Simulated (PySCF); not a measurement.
# SiO: what the fields show

```
atom   x (Å)   y (Å)    z (Å)
  Si  0.0000  0.0000  -0.5496
   O  0.0000  0.0000   0.9614
```

Computed with PBE0/def2-TZVPPD, non-relativistic Hamiltonian with scalar-relativistic core potentials where named, at a bond length of 1.511 Å (PySCF).

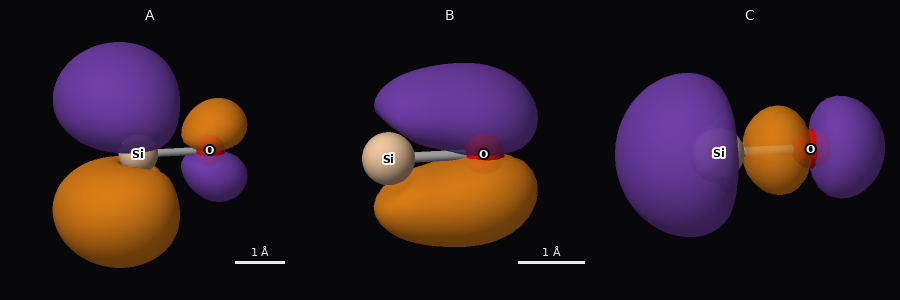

Figure 1. Three frontier orbitals, each drawn at the value that holds 80 % of its norm (orange and purple are the two phases), in no order; of a degenerate pair one member is drawn.

**Label each orbital by symmetry, say whether it is occupied, and order them by energy.**

Orbital B: π, occupied, −9.50 eV; mainly on O (75 %).
Orbital C: σ, occupied, −8.83 eV; shared between the atoms (Si 60 %, O 40 %).
Orbital A: π, empty, −2.04 eV; mainly on Si (85 %).

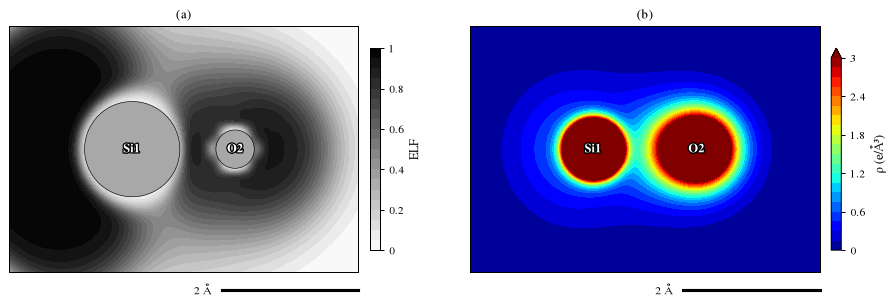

Figure 2. (a) ELF; (b) electron density on a plane that holds the molecular axis. Grey discs cover the atomic cores in the ELF map.

**What do the fields say about this system?**

- Atoms in the plane: Si and O.
- Si–O (1.51 Å): ρ at the midpoint is about 1.6 e/Å³; the ELF peaks at about 0.85 between the atoms: a short, strongly polar bond.
- The ELF also peaks beside O2 and Si1, away from the bonds: lone-pair regions.

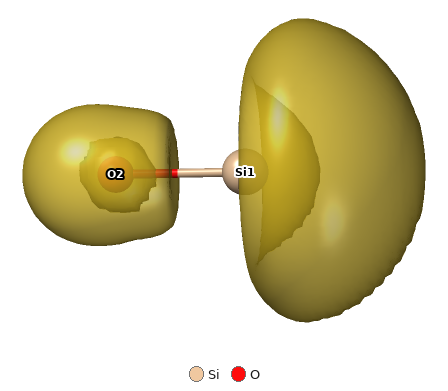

Figure 3. Isosurface of the electron localisation function at 0.75 (yellow), seen from one side. Core shells and regions of very low density are left out.

**Where are the electrons localised?**

At this value the surface marks out one lobe on Si, pointing away from the bonds (lone pairs) and one region wrapped around O (its lone pairs, merged into a ring or cap).

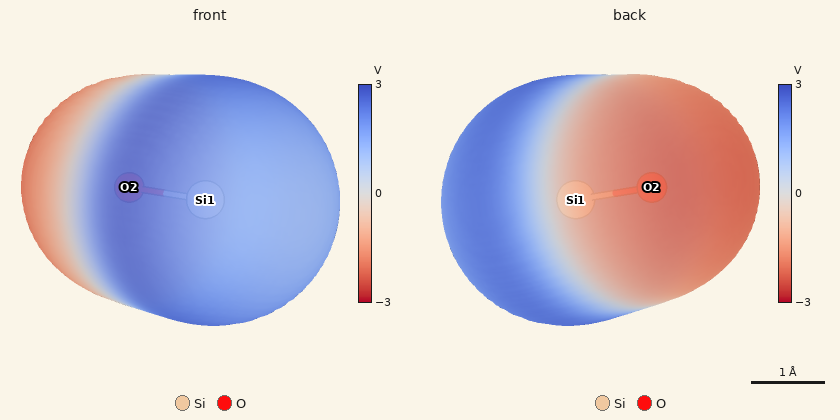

Figure 4. The electrostatic potential painted on the density surface at 0.004 e/bohr³, seen from the front and from behind; red is negative and blue positive.

**Where is the surface potential most negative and most positive?**

The most negative region (about −2.2 V) lies over O2, the most positive (about +2.4 V) over Si1. O2 is a likely acceptor of a hydrogen bond.
